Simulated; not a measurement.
# C2H6BLi: what the fields show

The calculation's input:

```
basis:
  gaussian:
    orbitals: def2-TZVPD
crystal:
  periodic: [false, false, false]
  atoms:
    - {symbol: C, position_ang: [0.902791, -0.998223, 1.471369]}
    - {symbol: C, position_ang: [1.666688, -0.415729, 0.505696]}
    - {symbol: B, position_ang: [1.187135, 0.016532, -0.981848]}
    - {symbol: Li, position_ang: [0.623991, -1.863560, -0.690685]}
    - {symbol: H, position_ang: [-0.199551, -1.074027, 1.356659]}
    - {symbol: H, position_ang: [1.297377, -1.344095, 2.441696]}
    - {symbol: H, position_ang: [2.745557, -0.319801, 0.741914]}
    - {symbol: H, position_ang: [-0.056445, -0.201908, -1.075593]}
    - {symbol: H, position_ang: [1.717958, -0.824495, -1.775988]}
    - {symbol: H, position_ang: [1.493942, 1.139601, -1.344619]}
output: {forces: true, orbitals: {seedname: orbitals}}
hamiltonian:
  xc: {name: PBE0}
magnetization:
  spin_polarized: false
```

Launched as:

```sh
dft run input.yaml --threads 1 --pin off --max-ram 2610MiB --events-out events.jsonl --progress --plain --runs-dir runs
```

Geometry: BLYP-D3(BJ)/def2-SVP.

The calculation used an electronic-structure code, isolated molecule in a Gaussian basis; Kohn-Sham density functional theory, functional PBE0.

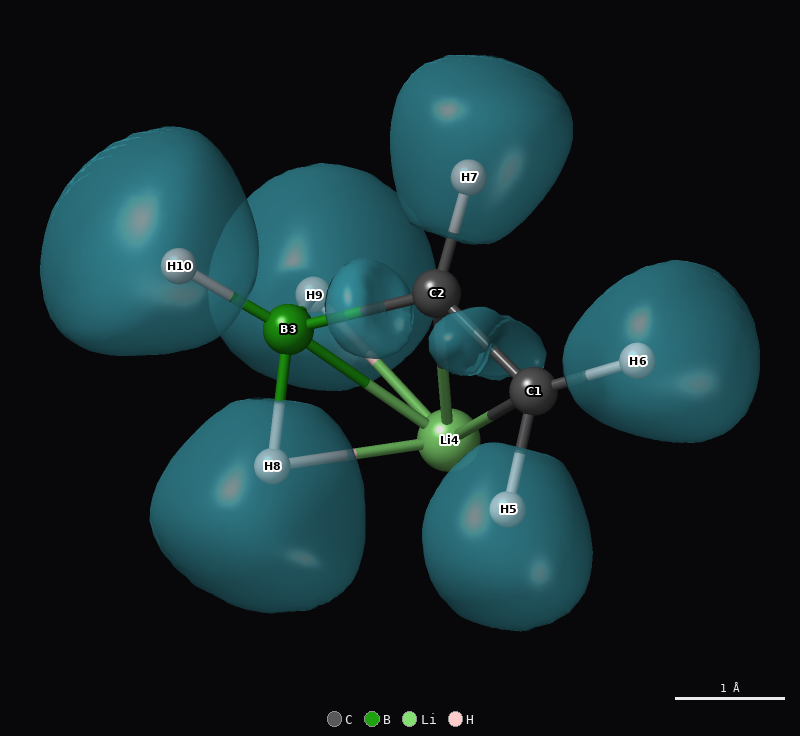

Figure 1. Isosurface of the ELF at 0.85 (cyan), seen at a tilt. Only the valence region is drawn (cores and ρ < 0.01 e/Å³ removed).

**What do the ELF domains correspond to?**

The surface consists of one region between bonded B–C atoms (shared pairs), one region between bonded C–C atoms (shared pairs) and six regions around hydrogen nuclei.


C–C (1.36 Å): the ELF peaks at about 0.90 between the atoms; localised, covalent bonding. C–B (1.62 Å): the ELF peaks at about 0.95 between the atoms: a shared electron pair.

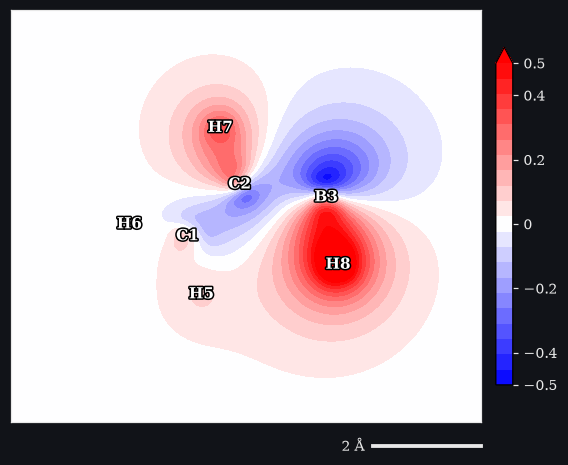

Figure 2. The HOMO−1 on the plane of atoms C2, B3 and H8 (values in Å⁻³ᐟ²; the overall sign is arbitrary).

**Where does this orbital lie, and at what energy?**

It lies mainly on B3 (about 30 %), H8 (about 30 %), H10 (about 10 %) and C2 (about 10 %). Its energy is −8.20 eV.

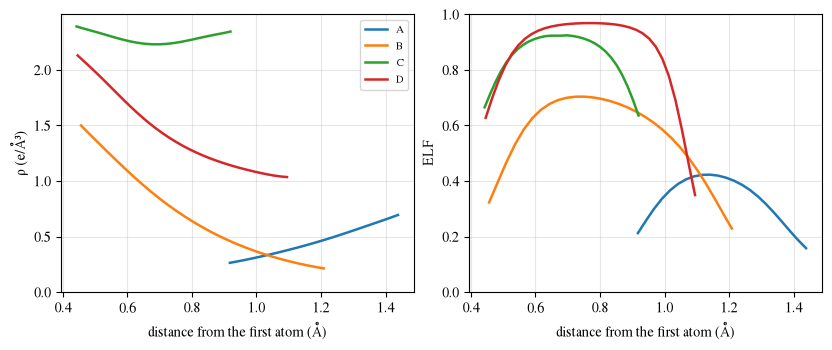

Figure 3. Electron density and electron localisation function along straight lines between neighbouring atoms. The curves leave out the atomic cores.

**Which curve belongs to which contact (C–B, C–C, C–Li and Li–B)? The first atom named is at distance zero.**

Curve A: Li–B (1.98 Å): ρ at the midpoint is about 0.31 e/Å³; the ELF is about 0.35 at the midpoint. Curve B: C–Li (2.15 Å): ρ is about 0.3 e/Å³ halfway; the ELF peaks at about 0.70 in the valence shell of C, 0.8 Å from its nucleus, and is about 0.50 at the midpoint. Curve C: C–C (1.36 Å): the density is about 2.2 e/Å³ at the midpoint; the ELF peaks at about 0.90 between the atoms, as expected for a covalent bond. Curve D: C–B (1.62 Å): ρ at the midpoint is about 1.3 e/Å³; the ELF peaks at about 0.95 between the atoms: localised, covalent bonding.

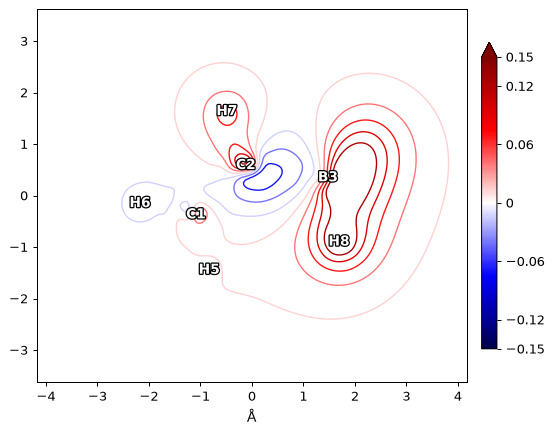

Figure 4. One frontier orbital on the plane of atoms C2, C1 and H6 (values in Å⁻³ᐟ²; the overall sign is arbitrary).

**Which orbital is it: HOMO or LUMO?**

The HOMO, at −7.28 eV. It lies mainly on C1 (about 30 %), C2 (about 20 %), B3 (about 15 %), H9 (about 10 %) and H10 (about 10 %).

The run behind this (10 atoms in its input) took 12 s on one thread of Intel Xeon at 2.5 GHz (Skylake/Cascade Lake). The host was shared with other jobs. The program was a development build.
